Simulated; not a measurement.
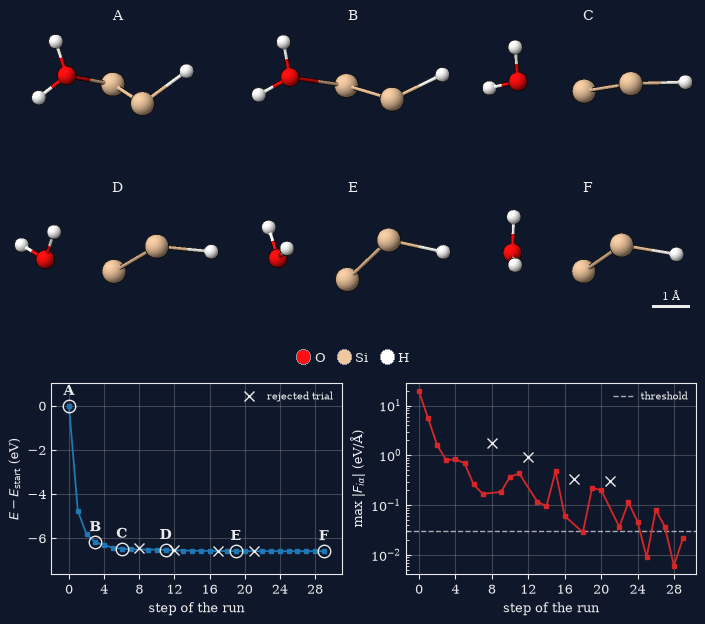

Frames of a relaxation of Si2H3O (multiplicity 2), marked on the history of the run. Style: ball-and-stick. Shown at a tilt.

It is one of the separated reactants of a reaction.

The calculation used UKS PBE-D4/def2-SVP. Settings: force threshold 0.03 eV/Å; at most 250 steps.

### What happens along the run?

The largest move after the best rigid fit is that of an H atom, 1.50 Å. Largest moves by element: H 1.50 Å, Si 0.92 Å, O 0.79 Å. Some distances before and after: O–Si 2.217 → 3.150 Å, Si–Si 1.704 → 2.206 Å, O–Si 1.689 → 2.144 Å, H–Si 1.505 → 1.527 Å. Among the angles between lasting bonds that change: H–O–H 111.0° → 103.9°. After 25 accepted moves (29 points after the start) the energy has fallen by 6.582 eV. The largest force component goes from 19 to 0.022 eV/Å. The line search rejected the trial steps at points 8, 12, 17, 21 of the run. The forces were under the threshold at step 18, but the run went on from there. The run took 26 s on 2 threads of Intel Xeon 6975P-C (shared host). From step 0 to 3: an H atom moves most (0.58 Å), energy −6.175 eV. From step 3 to 6: Si and H atoms move most (0.45 Å), energy −0.299 eV. From step 6 to 11: H atoms move most (0.44 Å), energy −0.056 eV. From step 11 to 19: an H atom moves most (0.50 Å), energy −0.046 eV. From step 19 to 29: an H atom moves most (0.33 Å), energy −0.006 eV.

```tsv
step	E − E(0), eV	largest force component, eV/Å	note
0	0.0000	19.1649	
1	-4.7539	5.5476	
2	-5.8163	1.5897	
3	-6.1745	0.8023	
4	-6.3134	0.8371	
5	-6.4135	0.7003	
6	-6.4739	0.2614	
7	-6.4948	0.1698	
8	-6.4358	1.7736	rejected
9	-6.5058	0.1851	
10	-6.5116	0.3728	
11	-6.5300	0.4348	
12	-6.5232	0.9347	rejected
13	-6.5493	0.1182	
14	-6.5607	0.0956	
15	-6.5617	0.4874	
16	-6.5723	0.0611	
17	-6.5689	0.3345	rejected
18	-6.5745	0.0287	
19	-6.5759	0.2208	
20	-6.5781	0.2027	
21	-6.5743	0.3021	rejected
22	-6.5802	0.0370	
23	-6.5805	0.1147	
24	-6.5809	0.0470	
25	-6.5814	0.0091	
26	-6.5815	0.0812	
27	-6.5816	0.0373	
28	-6.5817	0.0061	
29	-6.5818	0.0221
```
